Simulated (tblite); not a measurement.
Polarizability calculation, with input and output: C3H7B (charge −1)

C3H7B, charge −1, multiplicity 2, computed with GFN1-xTB, U-SCC (tblite 0.8.0).

The geometry comes from this level: GFN2-xTB.

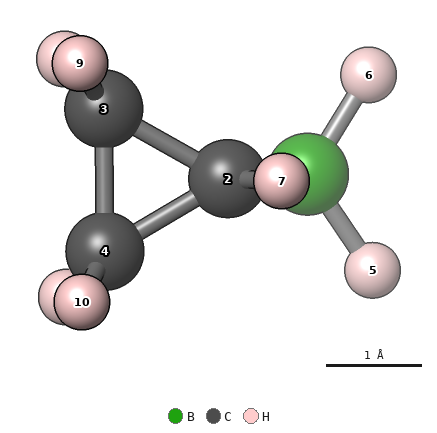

Figure 1. The structure as given in the input (ball-and-stick view, seen at a tilt; atoms are numbered from 1 in the order of the input). Bond lengths as drawn: B–C 1.62 Å, B–H 1.24 Å, C–C 1.50 to 1.51 Å and C–H 1.08 to 1.11 Å.

The input (job.py)
```python
# GFN1-xTB finite-field polarizability
import json
import numpy as np
from tblite.interface import Calculator
from tblite.library import ffi
from tblite.interface import symbols_to_numbers

symbols = list(map(str, np.loadtxt("geom.xyz", skiprows=2, usecols=0, dtype=str, ndmin=1)))
numbers = np.array(symbols_to_numbers(symbols))
positions = np.loadtxt("geom.xyz", skiprows=2, usecols=(1, 2, 3), ndmin=2) / 0.5291772

def dipole(field):
    xtb = Calculator("GFN1-xTB", numbers, positions, charge=-1, uhf=1)
    xtb.set("verbosity", 0)
    xtb.set("accuracy", 0.01)
    xtb.add("spin-polarization", 1.0)
    xtb.add("electric-field", ffi.new("double[3]", list(field)))
    return xtb.singlepoint()

F = 0.001  # field step, atomic units
result = dipole([0.0, 0.0, 0.0])
alpha = np.array([(dipole(F * v).get('dipole') - dipole(-F * v).get('dipole')) / (2 * F) for v in np.eye(3)])
print(f"E = {result.get('energy'):.8f} Eh")
print("polarizability tensor (bohr^3)")
for row in alpha:
    print("".join(f"{v:12.4f}" for v in row))
w = np.linalg.eigvalsh((alpha + alpha.T) / 2)
print("principal values", np.round(w, 3), " isotropic %.3f" % w.mean())
out = {k: np.asarray(result.get(k)).tolist() for k in ("energy", "gradient", "charges", "dipole", "orbital-energies", "orbital-occupations")}
out.update(symbols=symbols, positions=(positions * 0.529177210903).tolist(), alpha=alpha.tolist())
json.dump(out, open("results.json", "w"))
```

File geom.xyz
```
11

B     -1.317610     0.987650    -0.481860
C      0.124750     0.465290     0.034410
C      0.271920    -0.757780     0.902750
C      0.769830    -0.783240    -0.511910
H     -1.256510     1.596870    -1.554800
H     -1.948850     1.603500     0.383250
H      0.893180     1.223240     0.290210
H     -0.614830    -1.336670     1.135160
H      1.013320    -0.788540     1.701170
H      1.847410    -0.831310    -0.668550
H      0.217390    -1.379020    -1.229820
```

Run as:
```bash
python job.py
```

The program's output
```
E = -11.61029928 Eh
polarizability tensor (bohr^3)
     26.6246     -3.9330      0.5806
     -3.9331     27.0749     -1.3972
      0.5808     -1.3974     25.2811
principal values [22.782 25.065 31.133]  isotropic 26.327
```

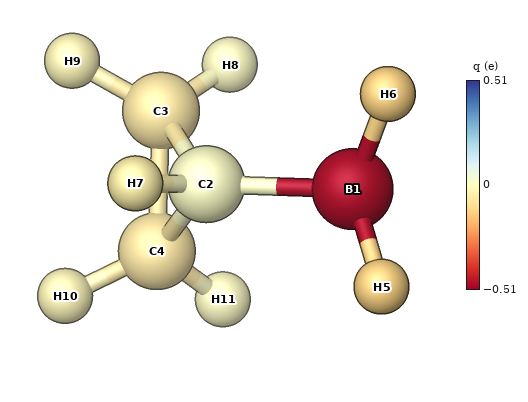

Figure 2. Mulliken charges, as the colour of each atom (ball-and-stick view, seen at a tilt; atoms are numbered from 1 in the order of the input). By element: B −0.48, C −0.08 to +0.01 and H −0.12 to −0.01 e.

Summary

| quantity | value |
| --- | --- |
| outcome | converged |
| total energy | −11.610299 hartree |
| basis functions | 30 |
| largest force | 0.432 eV/Å |
| hardware | 1 thread of Intel Xeon @ 2.50GHz (Skylake/Cascade Lake), 189 GiB of memory available, shared host |
| peak memory | 0.068 GiB |

Run time: the tblite run behind this (11 atoms in its input) needed 0.47 s (wall time) on one thread of Intel Xeon at 2.5 GHz (Skylake/Cascade Lake). The machine was shared, so the time is rough.
